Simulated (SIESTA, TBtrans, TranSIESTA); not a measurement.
# 7 atomic layers of AlAs(001), As-terminated, between Au(100) leads (relaxed at zero bias, lead layers held): electron transport, part 2 of 4

A study of how the conductance of 7 atomic layers of AlAs(001), As-terminated, between Au(100) leads (relaxed at zero bias, lead layers held) changes with the level of theory. The current runs along the third cell vector; the first and last atoms are layers of the leads.

SIESTA 5.4.2, TranSIESTA 5.4.2 and TBtrans 5.4.2; PBE, numerical atomic orbitals (DZP), PseudoDojo norm-conserving files converted to PSML; other levels are named step by step (the session's first sound run).

So far. Step 2 (Relaxing the channel): The path lists 7 of the run's 8 geometries; the energy of the last one is missing from the table. From the first geometry to the last the energy changes by -0.302 eV. Step 3 (Bulk run of the lead): SIESTA lists orbital radii in bohr. The longest on the lead's atoms, 6.13 bohr, is 3.24 Å, so two such orbitals overlap up to 6.49 Å; the nearest atoms of layers two apart are 10.63 Å apart.

## (4) The junction at zero bias

This step: PBE, numerical atomic orbitals (DZP), PseudoDojo norm-conserving files converted to PSML; open system by non-equilibrium Green functions (TranSIESTA 5.4.2).

System of this step: 7 atomic layers of AlAs(001), As-terminated, between Au(100) leads as built, then relaxed. The cell holds 33 atoms: 26 Au, 4 As and 3 Al. Its edges and angles: a = 4.170 Å, b = 4.170 Å, c = 36.595 Å, α = 90.0°, β = 90.0°, γ = 90.0°. Regions: left electrode layer, 8 atoms (8 Au); scattering region, 17 atoms (10 Au, 4 As and 3 Al); right electrode layer, 8 atoms (8 Au). The structure's axis is c.

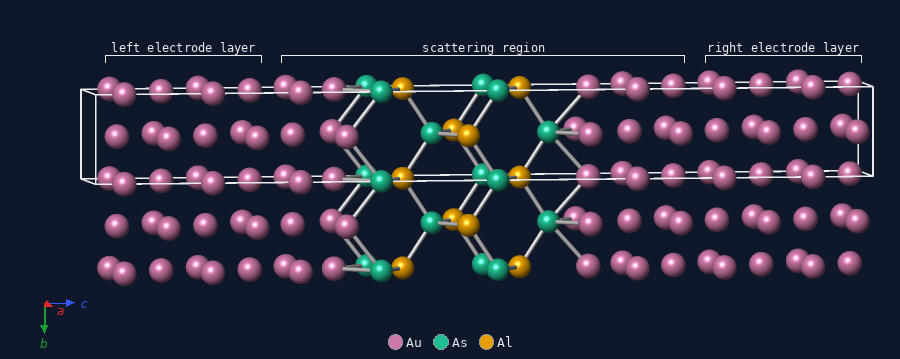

The cell of this step (gold pink, arsenic teal, aluminium orange). 1×2×1 cells are drawn. Some periodic images of atoms are drawn too.

The scattering region is made self-consistent with the leads attached; the density comes from a contour in the complex plane, and the charge is free to flow in or out.

DEV.fdf reads:

```
SystemLabel DEV
NumberOfAtoms 33
NumberOfSpecies 3
%block ChemicalSpeciesLabel
  1 79 Au
  2 33 As
  3 13 Al
%endblock ChemicalSpeciesLabel
LatticeConstant 1.0 Ang
%block LatticeVectors
  4.170000 0.000000 0.000000
  0.000000 4.170000 0.000000
  0.000000 0.000000 36.595226
%endblock LatticeVectors
AtomicCoordinatesFormat Ang
%block AtomicCoordinatesAndAtomicSpecies
  0.000000 0.000000 1.042500 1
  2.085000 2.085000 1.042500 1
  2.085000 0.000000 3.127500 1
  0.000000 2.085000 3.127500 1
  0.000000 0.000000 5.212500 1
  2.085000 2.085000 5.212500 1
  2.085000 0.000000 7.297500 1
  0.000000 2.085000 7.297500 1
  -0.000000 -0.000000 9.342999 1
  2.085000 2.085000 9.322512 1
  2.085000 0.000000 11.267863 1
  -0.000000 2.085000 11.516236 1
  0.000000 -0.000000 13.147071 2
  2.085000 0.000000 14.501297 3
  2.085000 2.085000 15.873901 2
  -0.000000 2.085000 17.254845 3
  -0.000000 0.000000 18.636817 2
  2.085000 -0.000000 20.009375 3
  2.085000 2.085000 21.364842 2
  2.085000 -0.000000 23.241411 1
  -0.000000 2.085000 22.993969 1
  0.000000 -0.000000 25.203987 1
  2.085000 2.085000 25.181250 1
  2.085000 0.000000 27.242297 1
  0.000000 2.085000 27.245717 1
  0.000000 0.000000 29.297726 1
  2.085000 2.085000 29.297726 1
  2.085000 0.000000 31.382726 1
  0.000000 2.085000 31.382726 1
  0.000000 0.000000 33.467726 1
  2.085000 2.085000 33.467726 1
  2.085000 0.000000 35.552726 1
  0.000000 2.085000 35.552726 1
%endblock AtomicCoordinatesAndAtomicSpecies
XC.Functional GGA
XC.Authors PBE
PAO.BasisSize DZP
PAO.EnergyShift 0.01 Ry
PAO.SplitNorm 0.15
Mesh.Cutoff 300 Ry
ElectronicTemperature 300 K
Spin non-polarized
MaxSCFIterations 200
SCF.MustConverge true
SCF.DM.Tolerance 0.002
SCF.H.Tolerance 0.03 eV
TS.SCF.DM.Tolerance 0.0001
TS.SCF.H.Tolerance 2.205e-04 Ry
SCF.Mixer.Method Pulay
SCF.Mixer.Weight 0.05
SCF.Mixer.History 10
WriteMullikenPop 1
%block kgrid.MonkhorstPack
  6 0 0 0.0
  0 6 0 0.0
  0 0 2 0.0
%endblock kgrid.MonkhorstPack
%block TS.Elecs
  Left
  Right
%endblock TS.Elecs
%block TS.Elec.Left
  HS ELEC.TSHS
  DM-init bulk
  chemical-potential Left
  semi-inf-direction -A3
  electrode-position 1
  bulk true
  Eta 0.0001 eV
  Out-of-core true
  tbt.Out-of-core false
%endblock TS.Elec.Left
%block TS.Elec.Right
  HS ELEC.TSHS
  DM-init bulk
  chemical-potential Right
  semi-inf-direction +A3
  electrode-position end -1
  bulk true
  Eta 0.0001 eV
  Out-of-core true
  tbt.Out-of-core false
%endblock TS.Elec.Right
%block TS.ChemPots
  Left
  Right
%endblock TS.ChemPots
%block TS.ChemPot.Left
  mu V/2
  contour.eq
    begin
      C-Left
      T-Left
    end
%endblock TS.ChemPot.Left
%block TS.Contour.C-Left
  part circle
  from -130.0 eV + V/2 to -10 kT + V/2
  points 40
  method g-legendre
%endblock TS.Contour.C-Left
%block TS.Contour.T-Left
  part tail
  from prev to inf
  points 10
  method g-fermi
%endblock TS.Contour.T-Left
%block TS.ChemPot.Right
  mu -V/2
  contour.eq
    begin
      C-Right
      T-Right
    end
%endblock TS.ChemPot.Right
%block TS.Contour.C-Right
  part circle
  from -130.0 eV - V/2 to -10 kT - V/2
  points 40
  method g-legendre
%endblock TS.Contour.C-Right
%block TS.Contour.T-Right
  part tail
  from prev to inf
  points 10
  method g-fermi
%endblock TS.Contour.T-Right
TS.Elecs.Neglect.Principal true
TS.Contours.Eq.Pole 2.5 eV
%block TS.Contours.nEq
  neq
%endblock TS.Contours.nEq
%block TS.Contour.nEq.neq
  part line
  from -|V|/2 - 5 kT to |V|/2 + 5 kT
  delta 0.02 eV
  method mid-rule
%endblock TS.Contour.nEq.neq
Diag.ParallelOverK true
SaveElectrostaticPotential true
DM.UseSaveDM true
SolutionMethod transiesta
TS.Voltage 0 eV
TS.SCF.dQ.Converge false
TS.Contours.nEq.Eta 0.005 eV
```

Command:

```
OMP_NUM_THREADS=1 mpirun -n 4 siesta DEV.fdf > dzp.scf0.out
```

The program printed:

```text
[set-up: chosen lines alone; mixer, timer, moment and ruler lines and repeats of a warning are left out throughout]
                           *  WELCOME TO SIESTA  *
reinit: Reading from file DEV.fdf
reinit: System Label: DEV
Semicore shell(s) with  8 electrons included in the valence for Au
Semicore shell(s) with 10 electrons included in the valence for As
# WARNING: This information might be incomplete!
siesta: System type = bulk
initatomlists: Number of atoms, orbitals, and projectors:     33   605   776
redata: Spin configuration                          = none
redata: Mesh Cutoff                                 =   300.0000 Ry
redata: Max. number of SCF Iter                     =      200
Total number of electrons:   563.000000
siesta: k-grid: Number of k-points = 46
Electrode: Left has very few k-points in the semi-infinite direction, at least 20 is recommended.
ts: Voltage                                         =    0.0000 Volts
ts: Electronic temperature                          =  300.000000 K
ts: Solution method                                 =    BTD
ts:           >> Electrodes <<
ts: >> Left
ts:   Semi-infinite direction for electrode         = negative wrt. E3
ts:   Chemical shift                                =    0.000000 eV
ts:   Electronic temperature                        =  300.000000 K
ts:   Bulk H, S in electrode region                 =    T
ts: >> Right
ts:   Semi-infinite direction for electrode         = positive wrt. E3
ts:   Chemical shift                                =    0.000000 eV
ts:   Electronic temperature                        =  300.000000 K
ts:   Bulk H, S in electrode region                 =    T
ts:            >> Residual contour <<
ts:    Number of poles                              =   16
ts:          >> Equilibrium contour <<
 Left principal cell is perfect!
 Right principal cell is perfect!
Attempting to read DM, EDM from TSDE file... Failed...
Attempting to read DM from file... Failed...
transiesta: Initialization run using siesta
InitMesh: MESH = 48 x 48 x 384 = 884736
InitMesh: Mesh cutoff (required, used) =   300.000   304.310 Ry
[...]
iscf     Eharris(eV)        E_KS(eV)     FreeEng(eV)     dDmax    Ef(eV) dHmax(eV)
   scf:    1  -111335.879255  -114802.987800  -114803.062443  1.710438 -0.201382469.166552
   scf:    2    16267.927699   -76710.238230   -76710.275098 17.147911 10.423631**********
   scf:    3  -121171.077865  -116251.133537  -116251.177068 17.201028  0.156112168.423195
   scf:    4  -116540.147707  -116488.623123  -116488.648274  0.344505  0.122921 33.156888
   scf:    5  -116481.772971  -116489.361073  -116489.382321  0.099752  0.046897 40.724067
   scf:    6  -116498.688075  -116496.705650  -116496.726864  0.097343 -0.046566 41.545501
   scf:    7  -116556.991807  -116533.197113  -116533.220429  0.417106 -1.462881 28.028726
   scf:    8  -116553.666614  -116546.362219  -116546.391801  0.204857 -1.838043 12.267581
   scf:    9  -116548.937643  -116548.368931  -116548.396804  0.101456 -2.144562  2.705782
   scf:   10  -116548.167707  -116548.361737  -116548.388718  0.031876 -2.244877  6.023291
   scf:   11  -116548.631770  -116548.622035  -116548.649722  0.021538 -2.256120  1.884194
   scf:   12  -116548.598928  -116548.657835  -116548.685386  0.011871 -2.232426  2.231897
   scf:   13  -116548.651649  -116548.677595  -116548.705024  0.007209 -2.248027  0.665565
   scf:   14  -116548.657171  -116548.677089  -116548.705189  0.009885 -2.265203  0.775121
   scf:   15  -116548.670483  -116548.680012  -116548.707943  0.005761 -2.263864  0.985946
   scf:   16  -116548.686129  -116548.686278  -116548.714247  0.004192 -2.269933  0.105203
   scf:   17  -116548.686927  -116548.686775  -116548.714756  0.002593 -2.273373  0.106624
   scf:   18  -116548.686976  -116548.686924  -116548.714901  0.001218 -2.275606  0.025412
SCF Convergence by DM+H criterion
max |DM_out - DM_in|         :     0.0012181215
max |H_out - H_in|      (eV) :     0.0254115429
SCF cycle converged after 18 iterations
[...]
*  WELCOME TO TRANSIESTA  *
[...]
transiesta: Initializing bulk DM in electrodes.
[...]
transiesta: Charge distribution, target =    563.00000
Total charge                  [Q]  :    563.00643
Device                        [D]  :    257.86605
Left                          [E1] :   150.85302
Left                 / device [C1] :     1.13936
Right                         [E2] :   150.85302
Right                / device [C2] :     1.14800
Other                         [O]  :      1.14698
Excess charge                [dQ]  :  6.42760E-03
ts-q:         D        E1        C1        E2        C2         dQ
ts-q:   258.129   150.853     1.441   150.853     1.376  0.798E+00
[...]
iscf     Eharris(eV)        E_KS(eV)     FreeEng(eV)     dDmax    Ef(eV) dHmax(eV)
ts-scf:    1  -136105.874055  -136101.383155  -136101.383155  0.160464 -2.275606  8.651960
ts-q:   258.038   150.853     1.112   150.853     1.255  0.259E+00
ts-scf:    2  -136070.276473  -136089.912531  -136089.912531  0.256730 -2.275606 17.901097
ts-q:   257.581   150.853     1.221   150.853     1.095 -0.251E+00
ts-scf:    3  -136084.674804  -136091.521068  -136091.521068  0.122394 -2.275606  9.022755
ts-q:   257.650   150.853     1.196   150.853     1.220 -0.798E-01
ts-scf:    4  -136095.965013  -136094.423001  -136094.423001  0.077476 -2.275606  4.253938
ts-q:   257.811   150.853     1.233   150.853     1.217  0.115E+00
ts-scf:    5  -136096.657329  -136095.635207  -136095.635207  0.031091 -2.275606  0.830127
ts-q:   257.827   150.853     1.193   150.853     1.184  0.572E-01
ts-scf:    6  -136093.303444  -136094.476242  -136094.476242  0.012440 -2.275606  0.761483
ts-q:   257.835   150.853     1.187   150.853     1.177  0.512E-01
ts-scf:    7  -136094.218553  -136094.351520  -136094.351520  0.007354 -2.275606  0.144996
ts-q:   257.827   150.853     1.162   150.853     1.163  0.524E-02
ts-scf:    8  -136093.197146  -136093.780425  -136093.780425  0.005919 -2.275606  0.455142
ts-q:   257.858   150.853     1.195   150.853     1.181  0.874E-01
ts-scf:    9  -136095.734368  -136094.768546  -136094.768546  0.013140 -2.275606  0.651004
ts-q:   257.806   150.853     1.117   150.853     1.136 -0.880E-01
ts-scf:   10  -136090.223168  -136092.572951  -136092.572951  0.030354 -2.275606  1.789382
ts-q:   257.819   150.853     1.150   150.853     1.155 -0.228E-01
ts-scf:   11  -136094.575271  -136093.580183  -136093.580183  0.010995 -2.275606  0.770138
ts-q:   257.831   150.853     1.160   150.853     1.164  0.798E-02
ts-scf:   12  -136094.498126  -136094.038788  -136094.038788  0.003154 -2.275606  0.506921
ts-q:   257.834   150.853     1.166   150.853     1.166  0.191E-01
ts-scf:   13  -136094.358727  -136094.198758  -136094.198758  0.002260 -2.275606  0.306578
ts-q:   257.835   150.853     1.169   150.853     1.167  0.237E-01
ts-scf:   14  -136094.329974  -136094.264272  -136094.264272  0.000997 -2.275606  0.222347
ts-q:   257.837   150.853     1.176   150.853     1.170  0.363E-01
ts-scf:   15  -136094.635616  -136094.450025  -136094.450025  0.002633 -2.275606  0.010881
ts-q:   257.837   150.853     1.176   150.853     1.170  0.359E-01
ts-scf:   16  -136094.440644  -136094.445348  -136094.445348  0.000086 -2.275606  0.002916
SCF Convergence by DM+H criterion
max |DM_out - DM_in|         :     0.0000864752
max |H_out - H_in|      (eV) :     0.0029157022
     Q(TS) - Q(dev)          :     0.0359238101
SCF cycle converged after 16 iterations
[...]
siesta: E_KS(eV) =          -116548.8216
[...]
Max    1.584003    constrained
[...]
Max    1.584003    constrained
[...]
transiesta: Charge distribution, target =    563.00000
Total charge                  [Q]  :    563.03592
Device                        [D]  :    257.83738
Left                          [E1] :   150.85302
Left                 / device [C1] :     1.17564
Right                         [E2] :   150.85302
Right                / device [C2] :     1.16988
Other                         [O]  :      1.14698
Excess charge                [dQ]  :  3.59238E-02
[...]
siesta: Final energy (eV):
siesta:  Band Struct. =  -18342.682544
siesta:       Kinetic =   38416.912079
siesta:       Hartree =  126928.200134
siesta:         Edftu =       0.000000
siesta:       Eso     =       0.000000
siesta:    Ext. field =       0.000000
siesta:         Exch. =  -19875.843750
siesta:         Corr. =   -1216.366320
siesta:     Bulk bias =       0.000000
siesta:   Exch.-corr. =  -21092.210070
siesta:  Ion-electron = -295564.709580
siesta:       Ion-ion =   34762.985877
siesta:       Ekinion =       0.000000
siesta: D3 dispersion =       0.000000
siesta:         Total = -116548.821560
ts:         E-dN  =       0.000000
ts:     Band Stru =   -8142.245751
ts:       Kinetic =   19950.223527
ts:      Ion-elec = -296643.644816
ts:         Total = -136094.445348
siesta:         Fermi =      -2.275606
[...]
WARNING: BASIS_ENTHALPY and BASIS_HARRIS_ENTHALPY files are deprecated. They will be removed in future releases.
[...]
Job completed
Job completed
```

Wall time 6.8 min (4 MPI ranks of Arm Neoverse V1, shared host); peak memory 1.4 GiB.

Numbers from this step:

```
orbitals                         : 605
excess charge of the open region : 0.0359 e
```

The open region is not held to a fixed charge; it ends 0.036 electron over neutrality, which can shift levels.

## (5) T(E) at 0 V

This step: PBE, numerical atomic orbitals (DZP), PseudoDojo norm-conserving files converted to PSML; open system by non-equilibrium Green functions (TBtrans 5.4.2).

T(E) comes from the Green function of the saved Hamiltonian with both leads attached, energy by energy.

TBT.fdf reads:

```
TS.Voltage 0 eV
%block TBT.k
  12 0 0 0.0
  0 12 0 0.0
  0 0 1 0.0
%endblock TBT.k
%block TBT.Contour.line
  from -0.62 eV to 0.62 eV
  delta 0.04 eV
  method mid-rule
%endblock TBT.Contour.line
TBT.T.Bulk true
TBT.DOS.Gf true
TBT.T.Eig 0
TBT.Elecs.Eta 0.0001 eV
%include DEV.fdf
```

Command:

```
OMP_NUM_THREADS=1 mpirun -n 4 tbtrans TBT.fdf > dzp.tbt0.out
```

The program printed:

```text
[set-up: chosen lines alone; mixer, timer, moment and ruler lines and repeats of a warning are left out throughout]
                           *  WELCOME TO TBtrans  *
reinit: Reading from file TBT.fdf
reinit: System Label: DEV
tbt: Number of transport k-points = 74
tbt: Electronic temperature (reference)             =  300.0000 K
tbt: No applied bias
tbt:           >> Electrodes <<
tbt: >> Left
tbt:   Chemical shift                               =    0.000000 eV
tbt:   Electronic temperature                       =  300.000000 K
tbt:   Electrode self-energy imaginary Eta          =  0.1000E-03 eV
tbt: >> Right
tbt:   Chemical shift                               =    0.000000 eV
tbt:   Electronic temperature                       =  300.000000 K
tbt:   Electrode self-energy imaginary Eta          =  0.1000E-03 eV
ts:              >> TBtrans contour <<
 Left principal cell is perfect!
 Right principal cell is perfect!
Region (17): [A]-device
  [ 9 -- 25 ]
  [ 1 -- 8 ]
  [ 9 -- 14 ]
  [ 26 -- 33 ]
  [ 20 -- 25 ]
Region (4): [TRI] device region
tbt: [memory] sum of electrode and sparse: 10.394 MB
tbt: Estimated file size of DEV.TBT.nc: 5.330 MB
[...]
Currents (ensure entire Fermi function window):
Left -> Right, V [V] / I [A]:  0.00000     V /  0.00000     A
Left -> Right, V [V] / P [W]:  0.00000     V /  0.00000     W
```

Run time: 3.8 min. Hardware: 4 MPI ranks; peak memory 0.22 GiB.

This step gave:

```
transmission at the Fermi level : 0.07783
open channels of the lead       : 1.923
conductance                     : 0.08416 G₀
conductance per area            : 3.75e13 S/m²
```

One spin. Transmission against energy, zero at the Fermi level:

| energy (eV) | transmission |
| --- | --- |
| -0.600 | 0.0773 |
| -0.520 | 0.0800 |
| -0.440 | 0.0955 |
| -0.400 | 0.114 |
| -0.360 | 0.115 |
| -0.320 | 0.100 |
| -0.240 | 0.0904 |
| -0.160 | 0.105 |
| -0.120 | 0.100 |
| -0.080 | 0.113 |
| -0.040 | 0.0913 |
| 0.000 | 0.0778 |
| 0.040 | 0.0743 |
| 0.120 | 0.0967 |
| 0.160 | 0.0840 |
| 0.240 | 0.116 |
| 0.280 | 0.141 |
| 0.320 | 0.140 |
| 0.400 | 0.107 |
| 0.440 | 0.104 |
| 0.520 | 0.103 |
| 0.600 | 0.110 |

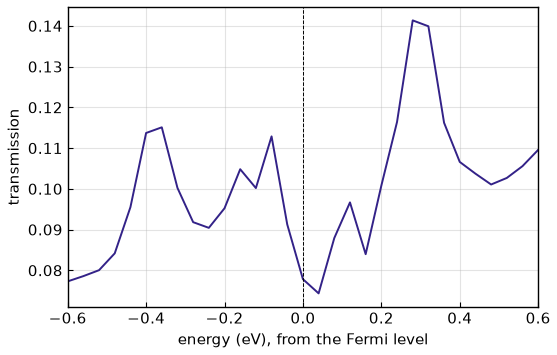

Transmission, plotted against energy.

At the mean Fermi level; k in fractions of b1, b2. Transmission by k, the first 40 of 74 rows:

| k1 | k2 | weight | t |
| --- | --- | --- | --- |
| -0.4167 | 0 | 0.01389 | 0.247 |
| -0.3333 | 0 | 0.01389 | 0.2316 |
| -0.25 | 0 | 0.01389 | 0.2115 |
| -0.1667 | 0 | 0.01389 | 0.1637 |
| -0.08333 | 0 | 0.01389 | 0.2176 |
| 0 | 0 | 0.006944 | 0.4153 |
| 0.5 | 0 | 0.006944 | 0.2564 |
| -0.4167 | 0.08333 | 0.01389 | 0.08518 |
| -0.3333 | 0.08333 | 0.01389 | 0.06466 |
| -0.25 | 0.08333 | 0.01389 | 0.05329 |
| -0.1667 | 0.08333 | 0.01389 | 0.1309 |
| -0.08333 | 0.08333 | 0.01389 | 0.2279 |
| 0 | 0.08333 | 0.01389 | 0.2194 |
| 0.08333 | 0.08333 | 0.01389 | 0.2279 |
| 0.1667 | 0.08333 | 0.01389 | 0.1309 |
| 0.25 | 0.08333 | 0.01389 | 0.05329 |
| 0.3333 | 0.08333 | 0.01389 | 0.06466 |
| 0.4167 | 0.08333 | 0.01389 | 0.08518 |
| 0.5 | 0.08333 | 0.01389 | 0.08632 |
| -0.4167 | 0.1667 | 0.01389 | 0.06633 |
| -0.3333 | 0.1667 | 0.01389 | 0.0592 |
| -0.25 | 0.1667 | 0.01389 | 0.02296 |
| -0.1667 | 0.1667 | 0.01389 | 0.005709 |
| -0.08333 | 0.1667 | 0.01389 | 0.1165 |
| 0 | 0.1667 | 0.01389 | 0.1794 |
| 0.08333 | 0.1667 | 0.01389 | 0.1165 |
| 0.1667 | 0.1667 | 0.01389 | 0.005709 |
| 0.25 | 0.1667 | 0.01389 | 0.02296 |
| 0.3333 | 0.1667 | 0.01389 | 0.0592 |
| 0.4167 | 0.1667 | 0.01389 | 0.06633 |
| 0.5 | 0.1667 | 0.01389 | 0.04376 |
| -0.4167 | 0.25 | 0.01389 | 0.0202 |
| -0.3333 | 0.25 | 0.01389 | 0.01514 |
| -0.25 | 0.25 | 0.01389 | 0.005248 |
| -0.1667 | 0.25 | 0.01389 | 0.02428 |
| -0.08333 | 0.25 | 0.01389 | 0.04639 |
| 0 | 0.25 | 0.01389 | 0.1978 |
| 0.08333 | 0.25 | 0.01389 | 0.04639 |
| 0.1667 | 0.25 | 0.01389 | 0.02428 |
| 0.25 | 0.25 | 0.01389 | 0.005248 |

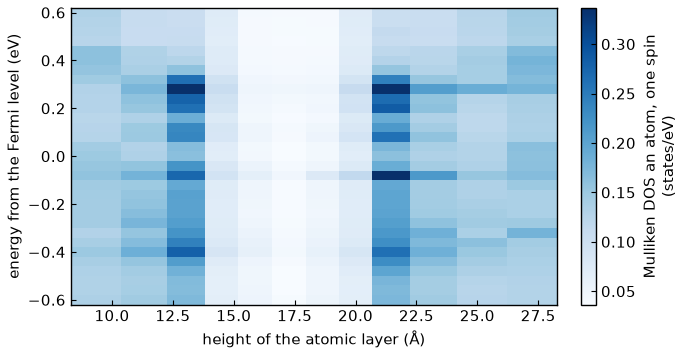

Mulliken DOS an atom, one spin over height of the atomic layer and energy from the Fermi level.

One spin. Open channels of the lead against energy, zero at the Fermi level:

| energy (eV) | open channels of the lead |
| --- | --- |
| -0.600 | 1.70 |
| -0.480 | 1.76 |
| -0.320 | 1.76 |
| -0.200 | 1.81 |
| -0.080 | 1.92 |
| 0.000 | 1.92 |
| 0.080 | 1.87 |
| 0.200 | 1.92 |
| 0.320 | 1.98 |
| 0.480 | 1.92 |
| 0.600 | 1.98 |

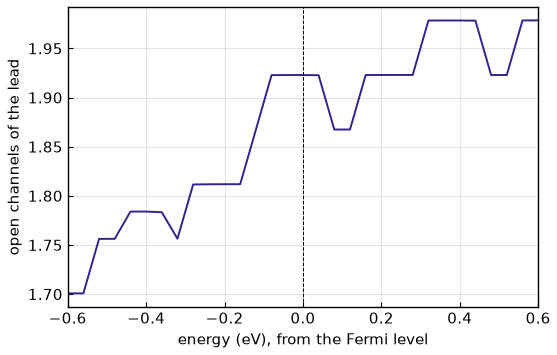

Open channels of the lead against energy.

One spin; device region. The density of states, device by energy, zero at the Fermi level; read off at these points:

| energy (eV) | density of states, device (states/eV) |
| --- | --- |
| -0.600 | 1.99 |
| -0.520 | 1.96 |
| -0.400 | 2.50 |
| -0.320 | 2.31 |
| -0.240 | 2.15 |
| -0.120 | 2.12 |
| -0.080 | 2.80 |
| -0.040 | 2.22 |
| 0.000 | 2.01 |
| 0.040 | 2.03 |
| 0.080 | 2.21 |
| 0.120 | 2.10 |
| 0.240 | 2.30 |
| 0.280 | 2.81 |
| 0.320 | 2.38 |
| 0.400 | 2.01 |
| 0.520 | 1.70 |
| 0.600 | 1.72 |

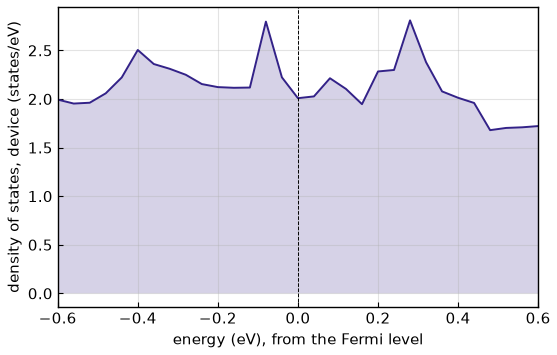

Density of states, device against energy.

The conductance is 0.0842 G0. By hand: With G0 = 2e²/h = 77.48 µS, G = 0.0842 × 77.48 µS = 6.52 µS, a resistance of 153 kΩ a cell. Per area that is a resistance of 0.0267 Ω µm².

(Continued in part 3 of 4.)

[Logs are printed without paths, hosts, clocks, repeated set-up lines and the standing remarks that a program may print on its own settings, such as how far it seeks lower states.]

[Hosts, paths, dates, database ids (printed as entryN), source tags and the programs' standing remarks are cut or masked in the printed files.]

[The hand estimate by Mott's formula is printed only where it lies within 25 % of the full integral.]
